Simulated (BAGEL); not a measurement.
# C2H2ClF (1-chloro-2-fluoroethene): B3LYP/6-31G(d) (density fitting with qzvpp-jkfit, spherical functions)

Aim: the energy change on altering one bond length of C2H2ClF (1-chloro-2-fluoroethene) at B3LYP/6-31G* (density fitting with qzvpp-jkfit, spherical functions), from 2 runs. 

Program for the calculation: BAGEL 1.2.2.

## Step 1: The structure to begin with

The species is C2H2ClF (6 atoms), meant as a singlet with charge 0. As SMILES, `F/C=C/Cl`. The coordinates come from a GFN2-xTB relaxation.

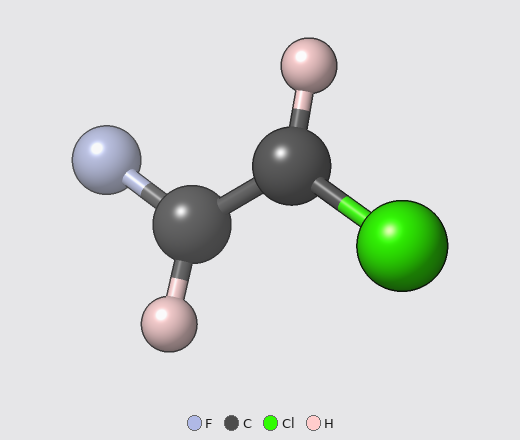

Viewed from a chosen angle; fluorine light blue, carbon dark grey, chlorine green, hydrogen pink.

## Step 2: The energy at B3LYP/6-31G(d) (density fitting with qzvpp-jkfit, spherical functions)

File input.json:

```json
{ "bagel" : [

{
  "title" : "molecule",
  "basis" : "6-31gs.json",
  "df_basis" : "qzvpp-jkfit",
  "angstrom" : true,
  "geometry" : [
    { "atom" : "F", "xyz" : [    1.746810,   -0.161080,    0.474120 ] },
    { "atom" : "C", "xyz" : [    0.616750,   -0.186650,   -0.242630 ] },
    { "atom" : "C", "xyz" : [   -0.530040,    0.188270,    0.297240 ] },
    { "atom" : "Cl", "xyz" : [   -1.988630,    0.166630,   -0.593510 ] },
    { "atom" : "H", "xyz" : [    0.768360,   -0.532950,   -1.253600 ] },
    { "atom" : "H", "xyz" : [   -0.613250,    0.525780,    1.318380 ] }
  ]
},
{ "title" : "ks", "xc_func" : "b3lyp" },
{ "title" : "print", "file" : "orbitals.molden", "orbitals" : true }

]}
```

The basis set 6-31G* is read from a file made from the Basis Set Exchange's data (not shown).

The run is started by

```bash
$ BAGEL_NUM_THREADS=1 BAGEL input.json > input.out
```

Standard output:

```text
* using 1 threads per process

  ===============================================================
  ===============================================================

  *** Geometry ***

  { "atom" : "F", "xyz" : [      3.300992,     -0.304397,      0.895957 ] },
  { "atom" : "C", "xyz" : [      1.165489,     -0.352717,     -0.458504 ] },
  { "atom" : "C", "xyz" : [     -1.001630,      0.355779,      0.561702 ] },
  { "atom" : "Cl", "xyz" : [     -3.757966,      0.314885,     -1.121571 ] },
  { "atom" : "H", "xyz" : [      1.451990,     -1.007130,     -2.368961 ] },
  { "atom" : "H", "xyz" : [     -1.158875,      0.993580,      2.491377 ] },

  Number of auxiliary basis functions:      391

  Since a DF basis is specified, we compute 2- and 3-index integrals:
    o Being stored without compression. Storage requirement is 0.013 GB

  Number of basis functions:       64
  Number of electrons      :       40

    * METHOD: MOLECULE                             0.13

  *** Kohn-Sham DFT ***

    * Removing 10265 points whose weight is below 1.00e-10
    * Grid points: 79171

  === Nuclear Repulsion ===
   140.9111632694

       - DIIS with orbital gradients will be used.

  === KS iteration (b3lyp / 6-31gs.json) ===
      0       -618.07189815          0.13786185           0.19
      1       -609.14631957          0.18205852           0.18
      2       -598.63280645          0.15576135           0.18
      3       -619.39752044          0.15093077           0.18
      4       -636.89741830          0.03648130           0.18
      5       -636.86707412          0.03971755           0.19
      6       -637.38266785          0.00778476           0.18
      7       -637.38817578          0.00533676           0.18
      8       -637.40323066          0.00153928           0.18
      9       -637.40401707          0.00031130           0.18
     10       -637.40404212          0.00006955           0.18
     11       -637.40404272          0.00005769           0.18
     12       -637.40404374          0.00001053           0.18
     13       -637.40404376          0.00000245           0.18
     14       -637.40404377          0.00000074           0.18
     15       -637.40404377          0.00000026           0.19
     16       -637.40404377          0.00000007           0.18
     17       -637.40404377          0.00000001           0.18
     18       -637.40404377          0.00000001           0.19
    * SCF iteration converged.

    * Permanent dipole moment:
           (   -0.114769,     0.029166,     0.027480) a.u.

    * METHOD: KS                                   3.80

    * METHOD: PRINT                                0.01

  ===============================================================
```

It took 4.2 s on 1 thread of Arm Neoverse V1, shared host; peak memory 0.27 GiB.

## Step 3: The distorted shape at the same level

File dft.json:

```json
{ "bagel" : [

{
  "title" : "molecule",
  "basis" : "6-31gs.json",
  "df_basis" : "qzvpp-jkfit",
  "angstrom" : true,
  "geometry" : [
    { "atom" : "F", "xyz" : [       3.497156,      -0.135111,       1.543043 ] },
    { "atom" : "C", "xyz" : [       2.367096,      -0.160681,       0.826293 ] },
    { "atom" : "C", "xyz" : [       1.220306,       0.214239,       1.366163 ] },
    { "atom" : "Cl", "xyz" : [      -1.988630,       0.166630,      -0.593510 ] },
    { "atom" : "H", "xyz" : [       2.518706,      -0.506981,      -0.184677 ] },
    { "atom" : "H", "xyz" : [       1.137096,       0.551749,       2.387303 ] }
  ]
},

{
  "title" : "ks",
  "xc_func" : "b3lyp"
},

{
  "title" : "print",
  "file" : "orbitals.molden",
  "orbitals" : true
}

]}
```

The basis set 6-31G* is read from a file made from the Basis Set Exchange's data (not shown).

The run is started by

```bash
$ BAGEL_NUM_THREADS=1 BAGEL dft.json > dft.out
```

Standard output:

```text
* using 1 threads per process

  ===============================================================
  ===============================================================

  *** Geometry ***

  { "atom" : "F", "xyz" : [      6.608667,     -0.255323,      2.915929 ] },
  { "atom" : "C", "xyz" : [      4.473163,     -0.303643,      1.561467 ] },
  { "atom" : "C", "xyz" : [      2.306044,      0.404853,      2.581674 ] },
  { "atom" : "Cl", "xyz" : [     -3.757966,      0.314885,     -1.121571 ] },
  { "atom" : "H", "xyz" : [      4.759665,     -0.958055,     -0.348989 ] },
  { "atom" : "H", "xyz" : [      2.148800,      1.042654,      4.511349 ] },

  Number of auxiliary basis functions:      391

  Since a DF basis is specified, we compute 2- and 3-index integrals:
    o Being stored without compression. Storage requirement is 0.013 GB

  Number of basis functions:       64
  Number of electrons      :       40

    * METHOD: MOLECULE                             0.13

  *** Kohn-Sham DFT ***

    * Removing 8694 points whose weight is below 1.00e-10
    * Grid points: 80742

  === Nuclear Repulsion ===
   105.2408051158

       - DIIS with orbital gradients will be used.

  === KS iteration (b3lyp / 6-31gs.json) ===
      0       -615.08118951          0.12526172           0.20
      1       -580.18801774          0.20217566           0.19
      2       -585.50923322          0.11234705           0.19
      3       -605.63449827          0.18110623           0.19
      4       -617.14709674          0.08603045           0.19
      5       -618.88180347          0.09869468           0.19
      6       -636.99122615          0.01948414           0.19
      7       -633.34084319          0.05238538           0.19
      8       -636.53429494          0.02389268           0.19
      9       -637.16486270          0.00959866           0.18
     10       -637.07596993          0.01189314           0.18
     11       -637.09090554          0.01075815           0.18
     12       -637.14919329          0.00902939           0.18
     13       -637.14418300          0.00934846           0.19
     14       -637.18599973          0.00674733           0.19
     15       -636.71517003          0.02065562           0.19
     16       -637.20761062          0.00450593           0.19
     17       -637.21988652          0.00034297           0.19
     18       -637.21977677          0.00071785           0.19
     19       -637.21953638          0.00101714           0.19
     20       -637.21958999          0.00096630           0.19
     21       -637.22007433          0.00010787           0.19
     22       -637.22011577          0.00019502           0.19
     23       -637.22013933          0.00012159           0.19
     24       -637.22015160          0.00003290           0.18
     25       -637.22015266          0.00000596           0.18
     26       -637.22015269          0.00000626           0.18
     27       -637.22015271          0.00000166           0.19
     28       -637.22015271          0.00000092           0.19
     29       -637.22015271          0.00000015           0.19
     30       -637.22015271          0.00000004           0.18
     31       -637.22015271          0.00000001           0.19
     32       -637.22015271          0.00000001           0.19
    * SCF iteration converged.

    * Permanent dipole moment:
           (   -1.660774,     0.066704,    -0.725421) a.u.

    * METHOD: KS                                   6.49

    * METHOD: PRINT                                0.01

  ===============================================================
```

It took 6.9 s on 1 thread of Arm Neoverse V1, shared host; peak memory 0.27 GiB.

## Step 4: Summary of results

Level: B3LYP/6-31G* (density fitting with qzvpp-jkfit, spherical functions).

```
                                                          quantity          value
                                         first shape: total energy  -637.40404 Eh
                                        first shape: dipole moment         0.31 D
                                          first shape: HOMO energy       -6.92 eV
                                          first shape: LUMO energy        0.10 eV
                                        first shape: HOMO–LUMO gap        7.01 eV
                                     distorted shape: total energy  -637.22015 Eh
                                    distorted shape: dipole moment         4.61 D
                                      distorted shape: HOMO energy       -7.77 eV
                                      distorted shape: LUMO energy       -6.56 eV
                                    distorted shape: HOMO–LUMO gap        1.21 eV
energy change with the C3–Cl4 bond stretched from 1.709 to 3.760 Å       5.004 eV
```

In words: One bond (distorted shape) is far stretched, which a spin-restricted single reference describes badly; a broken-symmetry solution may lie lower. With the C3–Cl4 bond stretched from 1.709 to 3.760 Å the energy rises by 5.00 eV (115 kcal/mol). The first shape isn't relaxed at this level, so the change isn't measured from a minimum. A restricted reference can't describe the breaking bond well at this length.
